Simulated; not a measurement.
## MgO: single-point calculation

- system: MgO (4 atoms in the cell)
- method: DFT, PBE, plane waves, PAW, spin-polarised

Figures and captions count atoms from 1; the log counts them from 0 in places.

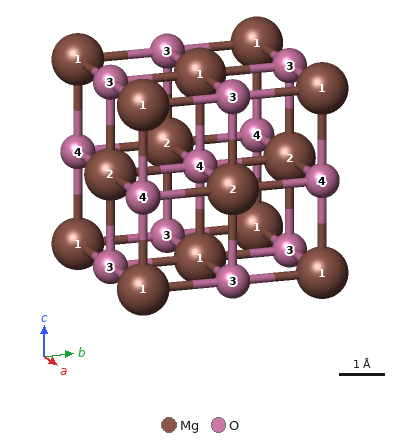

The input geometry (ball-and-stick view of the cell 2 times as large as that of the calculation, set on its symmetry axes, seen slightly off an axis; atoms are numbered from 1 in the order of the input).

Input
```yaml
crystal:
  lattice:
    - [2.126941214, 2.126941214, 0.0]
    - [-2.126941214, 2.126941214, 0.0]
    - [0.0, 0.0, 4.253882428]
  atoms:
    - { symbol: Mg, position: [0.0, 0.0, 0.0], spin: 2.0 }
    - { symbol: Mg, position: [0.5, 0.5, 0.5], spin: 2.0 }
    - { symbol: O, position: [0.5, 0.5, 0.0], spin: 1.0 }
    - { symbol: O, position: [0.0, 0.0, 0.5], spin: 3.0 }
kpoints:
  mp_grid: { grid: [10, 10, 7] }
scf:
  occupations: { method: fermi_dirac, width: 0.02 }
  mixing: { preconditioner: none }
hamiltonian:
  xc: pbe
  pseudopotentials: { kind: paw }
output:
  forces: true
  stress: true
  eigenvalues: true
magnetization:
  spin_polarized: true
```

Hardware: 1 thread of Arm Neoverse V1, 24 GiB of memory available, shared host.

Command:
```bash
dft run input.yaml --threads 1 --pin off --max-ram 3584MiB --backend cpu --events-out ev --progress --plain --runs-dir out
```

The program's output
```
Engine: dft, aarch64-unknown-linux-gnu
Pseudopotentials: kind: paw
Pseudopotential: Mg, paw, valence charge 10, recommended cutoff 420 eV (normal), Mg.paw
Pseudopotential: O, paw, valence charge 6, recommended cutoff 420 eV (normal), O.paw
Functional definition: PBE
  parameter kappa = 0.804
  parameter beta = 0.06672455060314922
  exchange = pbe_x(kappa = kappa, mu = beta*pi^2/3)
  correlation = pbe_c(beta = beta)
Crystal: 4 atoms, lattice volume = 38.488 Å³
Basis set: ecut = 420 eV, 727 PW (Γ), exchange–correlation on 48×48×60 points (8 copies of the dense FFT grid, shifted against one another)
Bands: 24, of which v1, the nominal top of the filled ones, is band 16 counted from 1 (15 counted from 0)
Symmetry: 16 space group operations
Space group: P4/mmm (ITA 123), of the structure as read, at distance tolerance 3.4e-5 Å
Magnetic group: BNS 123.339 (UNI 999), of the structure as read, at distance tolerance 3.4e-5 Å
k-points: 84 of 700
Non-local potential: Mg, projectors of the file, l = 0: 3, l = 1: 2, l = 2: 1
Non-local potential: O, projectors of the file, l = 0: 2, l = 1: 2, l = 2: 1
PAW form: soft (Blöchl's): semilocal exchange-correlation on the pseudo side does not see the compensation charge
PAW one-centre angular grid: Mg, 110 points (default); XC on 64 Gauss nodes
PAW one-centre angular grid: O, 110 points (default); XC on 64 Gauss nodes
Initial density: superposition of atomic densities (chi_scale 0.1, normalization cell, long waves kept (reshape's long-wave potential 0.00 eV rms))
Starting moments: Σ|m| = 8 μB on 4 of 4 sites
Initial wavefunctions: pseudopotential atomic-orbital guess
Functional: x = pbe(κ = 0.804, μ = 0.2195149727645171), c = pbe(β = 0.06672455060314922)
SCF iter   1: F=—  HF=-4981.547073 eV  |F-HF|=—  |Δ(HF+E_count)|=         —  Δρ=2.87e-1 (↑2.44e-1 ↓2.87e-1)  dr2=1.01e0  dr2_m=2.46e1  M=0.000 μB ∫|m|=0.742 μB  β_m=0.30  ethr=3.10e-3  ⟨swp⟩=6.2  Hψ=18780  notcnv=0
SCF iter   2: F=—  HF=-4984.832738 eV  |F-HF|=—  |Δ(HF+E_count)|=    3.29e0  Δρ=2.03e-1 (↑1.75e-1 ↓2.03e-1)  dr2=4.23e-1  dr2_m=1.25e1  M=0.000 μB ∫|m|=0.555 μB  β_m=0.30  ethr=3.10e-3  ⟨swp⟩=2.0  Hψ=6267  notcnv=0  defer=430
SCF iter   3: F=—  HF=-4986.561620 eV  |F-HF|=—  |Δ(HF+E_count)|=    1.73e0  Δρ=1.35e-1 (↑1.34e-1 ↓1.35e-1)  dr2=2.69e-2  dr2_m=6.38e0  M=0.000 μB ∫|m|=0.429 μB  β_m=0.30  ethr=1.32e-3  ⟨swp⟩=2.0  Hψ=6661  notcnv=0  defer=445
SCF iter   4: F=—  HF=-4987.407422 eV  |F-HF|=—  |Δ(HF+E_count)|=   8.46e-1  Δρ=9.73e-2 (↑9.73e-2 ↓9.53e-2)  dr2=4.52e-3  dr2_m=3.27e0  M=0.000 μB ∫|m|=0.331 μB  β_m=0.30  ethr=8.40e-5  ⟨swp⟩=2.4  Hψ=7422  notcnv=0  defer=439
SCF iter   5: F=—  HF=-4987.828560 eV  |F-HF|=—  |Δ(HF+E_count)|=   4.21e-1  Δρ=6.93e-2 (↑6.93e-2 ↓6.88e-2)  dr2=5.32e-4  dr2_m=1.68e0  M=0.000 μB ∫|m|=0.259 μB  β_m=0.30  ethr=1.41e-5  ⟨swp⟩=2.0  Hψ=7313  notcnv=0  defer=442
SCF iter   6: F=—  HF=-4988.043364 eV  |F-HF|=—  |Δ(HF+E_count)|=   2.15e-1  Δρ=4.97e-2 (↑4.96e-2 ↓4.97e-2)  dr2=1.82e-5  dr2_m=8.69e-1  M=0.000 μB ∫|m|=0.202 μB  β_m=0.30  ethr=1.66e-6  ⟨swp⟩=2.0  Hψ=7123  notcnv=0  defer=442
SCF iter   7: F=—  HF=-4988.154025 eV  |F-HF|=—  |Δ(HF+E_count)|=   1.11e-1  Δρ=3.59e-2 (↑3.57e-2 ↓3.59e-2)  dr2=2.05e-5  dr2_m=4.52e-1  M=0.000 μB ∫|m|=0.158 μB  β_m=0.30  ethr=5.70e-8  ⟨swp⟩=3.0  Hψ=8588  notcnv=0  defer=442
Mixer restart at iter 7: flushing history
spin-set hold released at iteration 7 (site moments contracting): the magnetisation degrees of freedom join the quasi-Newton model from the next iteration; the mixer history was flushed
SCF iter   8: F=—  HF=-4988.211762 eV  |F-HF|=—  |Δ(HF+E_count)|=   5.77e-2  Δρ=2.59e-2 (↑2.59e-2 ↓2.59e-2)  dr2=9.44e-6  dr2_m=2.37e-1  M=0.000 μB ∫|m|=0.124 μB  β_m=0.65  ethr=5.70e-8  ⟨swp⟩=3.0  Hψ=8759  notcnv=0  defer=445
SCF iter   9: F=—  HF=-4988.277460 eV  |F-HF|=—  |Δ(HF+E_count)|=   6.57e-2  Δρ=1.76e-3 (↑1.76e-3 ↓1.68e-3)  dr2=8.98e-6  dr2_m=1.04e-3  M=0.000 μB ∫|m|=0.021 μB  β_m=0.82  ethr=2.95e-8  ⟨swp⟩=4.7  Hψ=11341  notcnv=0  defer=445
SCF iter  10: F=—  HF=-4988.278151 eV  |F-HF|=—  |Δ(HF+E_count)|=   6.91e-4  Δρ=7.20e-4 (↑5.75e-4 ↓7.20e-4)  dr2=2.97e-5  dr2_m=1.41e-4  M=0.000 μB ∫|m|=0.008 μB  β_m=0.91  ethr=2.81e-8  ⟨swp⟩=3.2  Hψ=8473  notcnv=0  defer=445
SCF iter  11: F=—  HF=-4988.278326 eV  |F-HF|=—  |Δ(HF+E_count)|=   1.75e-4  Δρ=5.05e-4 (↑5.05e-4 ↓4.79e-4)  dr2=2.87e-4  dr2_m=4.95e-7  M=0.000 μB ∫|m|=0.000 μB  β_m=0.63  ethr=2.81e-8  ⟨swp⟩=3.6  Hψ=7684  notcnv=0  defer=445
SCF iter  12: F=—  HF=-4988.278245 eV  |F-HF|=—  |Δ(HF+E_count)|=   8.09e-5  Δρ=3.40e-5 (↑3.40e-5 ↓3.06e-5)  dr2=1.06e-6  dr2_m=8.17e-8  M=0.000 μB ∫|m|=0.000 μB  β_m=0.62  ethr=2.81e-8  ⟨swp⟩=2.3  Hψ=5439  notcnv=0  defer=445
SCF iter  13: F=—  HF=-4988.277883 eV  |F-HF|=—  |Δ(HF+E_count)|=   3.62e-4  Δρ=2.08e-5 (↑1.82e-5 ↓2.08e-5)  dr2=3.70e-7  dr2_m=2.67e-8  M=0.000 μB ∫|m|=0.000 μB  β_m=0.59  ethr=3.30e-9  ⟨swp⟩=2.0  Hψ=6274  notcnv=0  defer=445
SCF iter  14: F=—  HF=-4988.277883 eV  |F-HF|=—  |Δ(HF+E_count)|=   3.97e-9  Δρ=8.94e-6 (↑7.85e-6 ↓8.94e-6)  dr2=6.99e-8  dr2_m=5.07e-9  M=0.000 μB ∫|m|=0.000 μB  β_m=0.80  ethr=3.13e-10  ⟨swp⟩=8.1  Hψ=16810  notcnv=0
SCF iter  15: F=—  HF=-4988.277883 eV  |F-HF|=—  |Δ(HF+E_count)|=  9.09e-10  Δρ=2.01e-6 (↑1.59e-6 ↓2.01e-6)  dr2=3.05e-9  dr2_m=2.42e-10  M=0.000 μB ∫|m|=0.000 μB  β_m=0.73  ethr=2.18e-10  ⟨swp⟩=3.0  Hψ=9691  notcnv=0
SCF iter  16: F=-4988.277883 eV  HF=-4988.277883 eV  |F-HF|=2.09e-11  |Δ(HF+E_count)|=  5.09e-11  Δρ=2.42e-7 (↑1.59e-7 ↓2.42e-7)  dr2=3.34e-11  dr2_m=4.59e-12  M=0.000 μB ∫|m|=0.000 μB  ethr=9.52e-12  ⟨swp⟩=3.0  Hψ=8575  notcnv=0
SCF 1 converged in 16 iterations: F = -4988.277883 eV  dr2 = 3.34e-11
  greatest PAW one-centre occupation: 1.000 electrons in one spin orbital (limit 2), on the Mg atom at site 1 (counted from 0), in its partial waves of l = 0
```

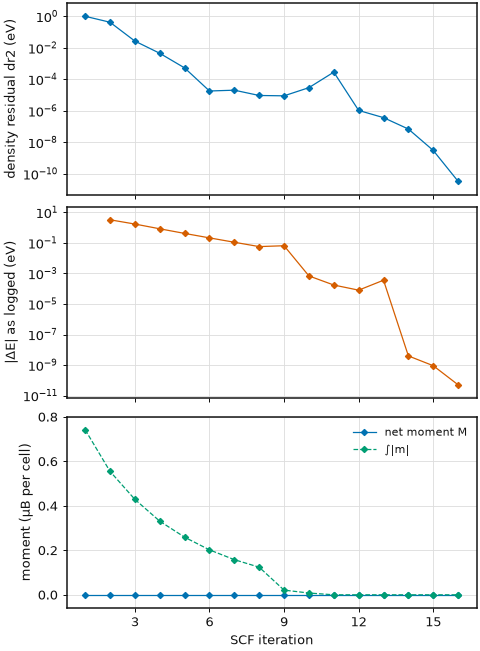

Convergence of the self-consistent field: density residual dr2, size of the energy change and magnetic moment against the SCF iteration. The residual falls unevenly and jumps up by a factor of two or more 2 times on the way down. The net moment stays at 0.0 μB per cell, and ∫|m| falls to zero.

```
WARN: the starting moments were not kept: the SCF closed with an absolute magnetisation of 1.2e-6 μB, where they sum to 8 μB in size (4 sites). That is at most 0.1 of that sum. Measured as dr2_m measures the in/out step, that magnetisation stands 5.5e-13 eV from none, at or under the dr2_threshold of 1.0e-7 eV: it is no larger than a step whose dr2_m would equal this threshold. The system may hold no moment; this SCF shows only that its start led to no more than that. To try another start: raise the starting moments (crystal.atoms[].spin, magnetization.per_species, magnetization.initial_magnetization, or on a non-collinear deck that types none of these the spinor_matrix: blocks that start its atoms; where the total moment is fixed, keep their sum and leave initial_magnetization as it is; typed ones take the place of any that the run laid by itself, positive ones on a crystal's lanthanoids without a Hubbard term where scf.initial_density.shell_occupations: [] is typed) or, if the notice of its spin-set hold's release reads "site moments contracting" or "site moments show no strong build", lengthen the hold (scf.mixing.spin_hold: { on: { confirm: 4 } }). Each may lead to a state that holds a moment. A second SCF, from the converged charge density, with the starting moments and any scf.initial_density.shell_occupations laid on it anew, would have followed, and was not run: the deck does not ask for one (magnetization.retry_lost_moments is false, the default). To let it run, set magnetization.retry_lost_moments: true and run the deck again, where that key's refused combinations let it; where memory then withholds it, that run's warning says so.
SCF converged after 16 iterations
Magnetization: 0.0000 μB (16.0000 up, 16.0000 down)
Absolute magnetization: 0.0000 μB (∫|ρ↑−ρ↓|, with the PAW one-centre terms)
Spin contamination: 0.0000 ħ² per cell (⟨S²⟩ above its minimum at these occupations)
Per-site moments (μB) at R_I (Å): [(3.456119510106317e-8, 0.877363250775), (2.448491171757206e-9, 0.877363250775), (-3.321281996787506e-7, 0.877363250775), (1.7173137976435678e-7, 0.877363250775)]
Free energy (F): -4988.277883 eV
Harris-Foulkes:  -4988.277883 eV  (|F-HF|=2.09e-11)
Internal energy: -4988.277883 eV  (E = F + TS)
E sigma→0 (E₀):  -4988.277883 eV
Fermi energy:    10.017967 eV
--- Per-component energies (eV) ---
  E_band       = -597.341532
  E_kinetic    = 510.004491
  E_local      = -3242.058564  (includes V_loc(G=0)·N_el)
  E_nonlocal   = 285.510244
  E_hartree    = 1121.975510
  E_xc         = -210.044740
  E_vxc        = -269.131265  (∫ρ·V_xc dr)
  E_paw        = -900.288219  (= ΣΔE_a)
  E_vpaw       = -125.622406  (= ΣTr[D̂ρ^β])
  E_aug_tail   = 0.004943  (compensation charges beyond the density's cutoff)
  E_ewald      = -2553.381546
  E_smearing   = -0.000000  (= −TS)
  E_closure    = 0.000000  (closes the sum)
  Σ components = -4988.277883   (vs F -4988.277883, Δ=0.00e0)
--- Forces (eV/Å), atoms counted from 1 ---
  atom   1  Mg    -0.00000000    -0.00000000     0.00000000
  atom   2  Mg     0.00000000    -0.00000000     0.00000000
  atom   3  O     -0.00000000    -0.00000000     0.00000000
  atom   4  O     -0.00000000     0.00000000     0.00000000
  max |Σ_I F_I| component: 2.80e-29 eV/Å
--- Stress (GPa, compression-positive) ---
       -0.007685      -0.000000       0.000000
       -0.000000      -0.007685       0.000000
        0.000000       0.000000      -0.008153
  P = ⅓ Tr σ = -0.0078 GPa (-0.078 kbar)
--- Band table (eV; the first three rows and the last of 168) ---
  k-point 0 ↑: bands = ["-64.6295", "-64.6196", "-31.4190", "-31.3797", "-31.3797", "-31.3540", "-31.3540", "-31.3540", "-9.3318", "-7.8781", "3.8396", "6.4732", "6.4732", "7.7730", "7.7731", "7.7731", "12.2332", "16.8799", "17.4469", "20.5687", "23.4231", "23.4231", "23.4231", "26.3190"]
  k-point 1 ↑: bands = ["-64.6290", "-64.6201", "-31.4161", "-31.3784", "-31.3784", "-31.3576", "-31.3553", "-31.3553", "-9.2611", "-7.9505", "3.9480", "6.5280", "6.5280", "7.3754", "7.6959", "7.6959", "12.6908", "17.0444", "17.3967", "20.6110", "22.4530", "23.5853", "23.5853", "26.1820"]
  k-point 2 ↑: bands = ["-64.6276", "-64.6215", "-31.4079", "-31.3748", "-31.3748", "-31.3674", "-31.3588", "-31.3588", "-9.0620", "-8.1537", "4.2797", "6.5222", "6.6851", "6.6851", "7.4886", "7.4886", "13.7318", "17.0082", "17.5367", "20.8899", "21.0524", "24.0239", "24.0239", "25.7856"]
  k-point 83 ↓: bands = ["-64.6196", "-64.6196", "-31.4036", "-31.4036", "-31.3949", "-31.3949", "-31.3813", "-31.3813", "-7.8223", "-7.8223", "4.6610", "4.6610", "5.2216", "5.2216", "6.0801", "6.0801", "18.8144", "18.8144", "19.4270", "19.4270", "19.5998", "19.5998", "23.1384", "23.1384"]
```

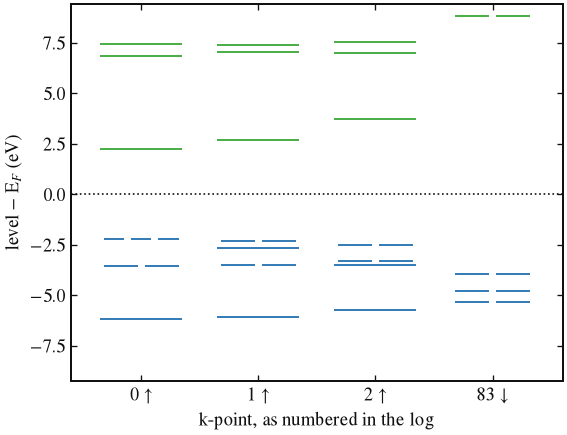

Kohn–Sham levels near the Fermi level (dotted) at the few k-points that the log prints; levels within 0.02 eV of each other stand side by side. Among these points the highest filled and lowest empty levels are 4.46 eV apart, which is the gap on the mesh.

Key numbers

```csv
quantity,value
outcome,converged
space group (tolerance 0.01 Å),Fm-3m (225)
electrons treated,32
free energy,−4988.2779 eV
Fermi energy,10.018 eV
gap on the k-point mesh,4.46 eV
net moment of the cell,0.00 μB
integrated absolute moment,0.00 μB
pressure,−0.01 GPa
largest force (length of the vector),under 0.001 eV/Å
wall time,14 s
peak memory,0.37 GiB
```

Notes

Settings chosen away from the usual ones: scf.mixing.preconditioner = "none", magnetization = {"spin_polarized": true}. The program warns: some starting moments were not kept.
